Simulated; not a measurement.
# Band structure of TaSe₂

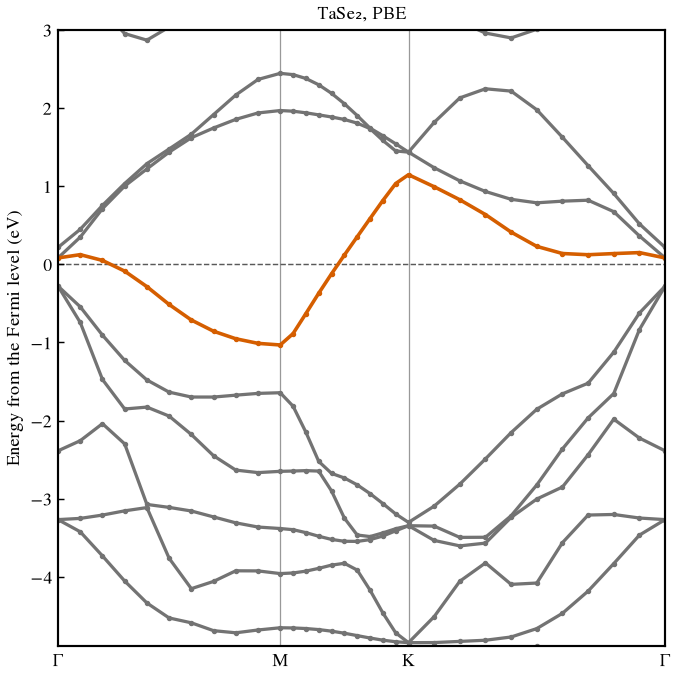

A single layer of TaSe₂ with a hexagonal cell, 3.3 Å from its lowest to its highest nuclei; a = 3.530 Å in the plane. The plot shows bands taken from a PBE calculation by the program (a plane-wave cutoff of 420 eV and 12 × 12 × 1 k-points). Dots are the computed points. Zero is the Fermi level.

One band crosses the Fermi level on these lines, so there is no gap. It runs from −1.03 eV at M to 1.15 eV at K. Spin–orbit coupling is left out.

Measured cost: 11 s on 4 threads of Arm Neoverse V1, shared host (SCF and bands, PBE, TaSe2, 3 atoms, k-mesh 12×12×1, cutoff 420 eV).
